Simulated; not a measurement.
C2H8MoN2O (SMILES C[O][Mo]([CH3])(=[NH])=[NH])

The calculation's input:

```
crystal:
  periodic: [false, false, false]
  atoms:
    - {symbol: C, position_ang: [-2.165539, 1.252231, -0.359516]}
    - {symbol: O, position_ang: [-0.994175, 0.602285, -0.766539]}
    - {symbol: Mo, position_ang: [0.609499, 0.058245, 0.026393]}
    - {symbol: C, position_ang: [0.841823, -2.033457, -0.169005]}
    - {symbol: N, position_ang: [2.009557, 0.710921, -0.744753]}
    - {symbol: N, position_ang: [0.627681, 0.331835, 1.734388]}
    - {symbol: H, position_ang: [-3.022891, 0.771578, -0.840038]}
    - {symbol: H, position_ang: [-2.139574, 2.301845, -0.669557]}
    - {symbol: H, position_ang: [-2.296040, 1.204855, 0.726668]}
    - {symbol: H, position_ang: [0.849543, -2.283317, -1.233569]}
    - {symbol: H, position_ang: [1.772110, -2.378774, 0.283035]}
    - {symbol: H, position_ang: [0.000437, -2.527983, 0.324107]}
    - {symbol: H, position_ang: [2.848576, 1.258244, -0.869055]}
    - {symbol: H, position_ang: [1.059012, 0.731482, 2.557450]}
basis:
  gaussian: {orbitals: def2-TZVPP}
hamiltonian: {xc: pbe0, dispersion: d4}
output: {orbitals: {seedname: orbitals}}
```

Run with:

```sh
dft run in.yaml --threads 4 --pin off --events-out ev --progress --plain --max-ram 11315MiB
```

Geometry: PBE0-D4/def2-TZVP; core potentials replace the inner electrons of Mo.

The calculation used RKS PBE0-D4/def2-TZVPP.

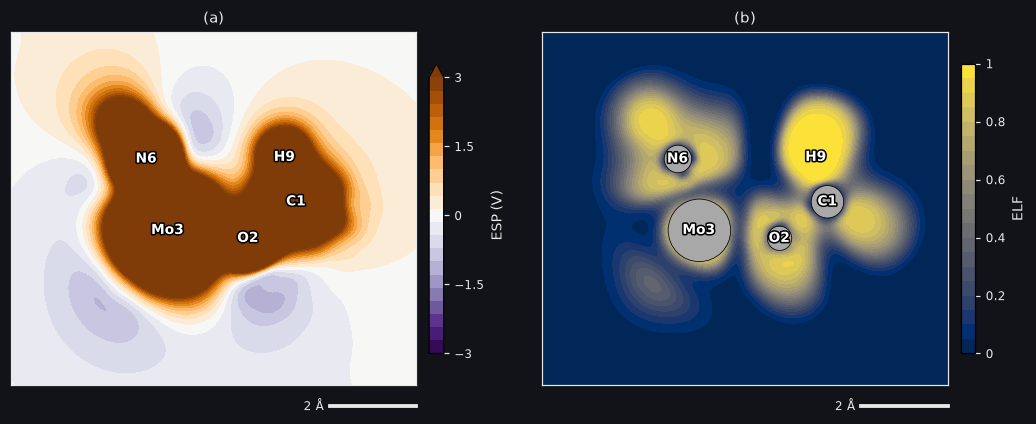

Figure 1. (a) electrostatic potential; (b) electron localisation function on the plane of atoms O2, Mo3 and N6. Grey discs cover the atomic cores in the ELF map.

> Interpret the plot.

The section cuts through C, O, Mo, N and H sites.
C–O (1.40 Å): the ELF peaks at about 0.90 between the atoms: a polar covalent bond.
Mo–N (1.73 Å): the ELF peaks at about 0.75 in the valence shell of N, 0.6 Å from its nucleus, and is about 0.35 at the midpoint.
Mo–O (1.87 Å): the ELF peaks at about 0.85 in the valence shell of O, 0.5 Å from its nucleus, and drops to about 0.25 between the two atoms.
C–H (1.10 Å): the ELF climbs to about 1 towards the hydrogen, as it does in any bond to H (an ordinary covalent bond to hydrogen).
In this plane, outside the dense part of the molecule, the potential is most negative (−1.2 V) near O2.

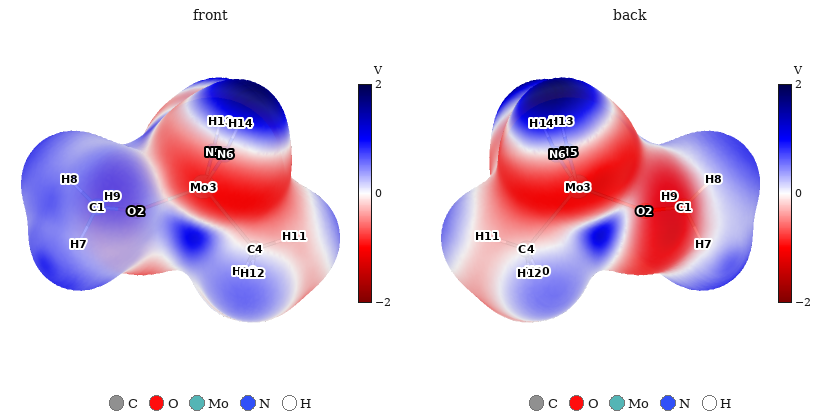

Figure 2. The molecular electrostatic potential painted on the density surface at 0.002 e/bohr³, seen from the front and from behind; the colour scale runs from red (negative) to blue (positive).

> Describe the electrostatic potential map.

The most negative region (about −1.1 V, or −25 kcal/mol for a unit charge) lies over O2 and N5, the most positive (about +1.9 V, or +44 kcal/mol for a unit charge) over H13 and H14.

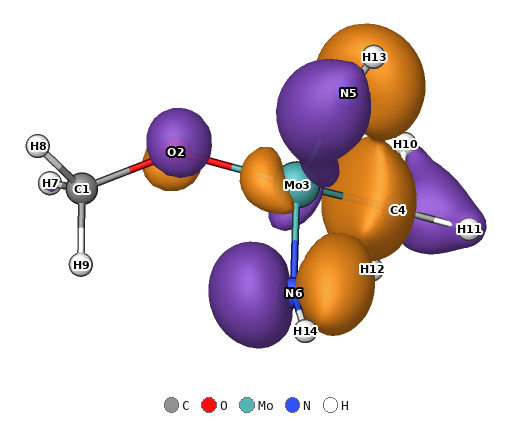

Figure 3. The HOMO−1 at ±0.15 Å⁻³ᐟ² (orange and purple are the two phases), seen from one side.

> What is the character of this orbital?

It lies mainly on N5 (about 25 %), N6 (about 20 %), Mo3 (about 15 %) and C4 (about 15 %). Its energy is −7.61 eV.

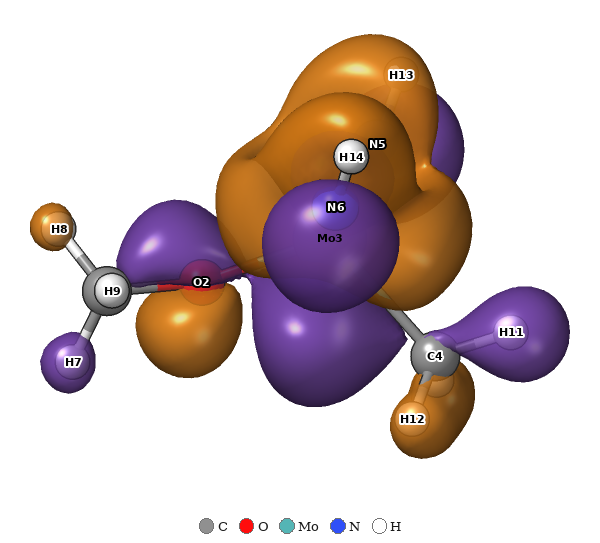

Figure 4. One frontier orbital at ±0.06 Å⁻³ᐟ² (orange and purple are the two phases), seen across its widest extent.

> Which orbital is it: HOMO or LUMO?

The LUMO, at −1.35 eV. By Hirshfeld shares it lies mainly on Mo3 (about 60 %), O2 (about 10 %), N5 (about 10 %) and N6 (about 10 %).

Run time: the PBE0-D4/def2-TZVPP single point behind this (14 atoms in its input) took 6 s of wall time on 4 threads of Arm Neoverse V2. The host was shared, so the time is rough. The program was a development build.
